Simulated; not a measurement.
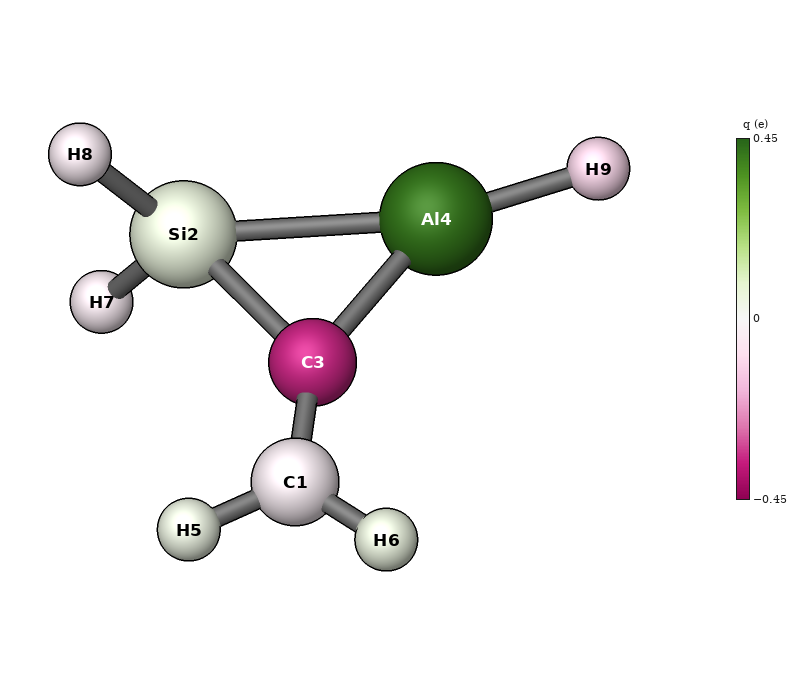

Atoms are coloured by their Mulliken charges. The computed structure is the end point of a PBE-D4/def2-SVP optimisation. No frequency run is at hand to confirm it as a minimum. Method: RKS PBE-D4/def2-SVP.

Give the Mulliken charges atom by atom.

| atom | value (e) |
| --- | --- |
| C1 | −0.03 |
| Si2 | 0.06 |
| C3 | −0.35 |
| Al4 | 0.42 |
| H5 | 0.04 |
| H6 | 0.05 |
| H7 | −0.04 |
| H8 | −0.04 |
| H9 | −0.10 |

Mulliken values depend strongly on the basis set and can even reverse the polarity of a bond.

The run behind this (9 atoms in its input) took 17 s (wall time) on 2 threads of Arm Neoverse V2. The host was shared with other jobs. The program was a development build.
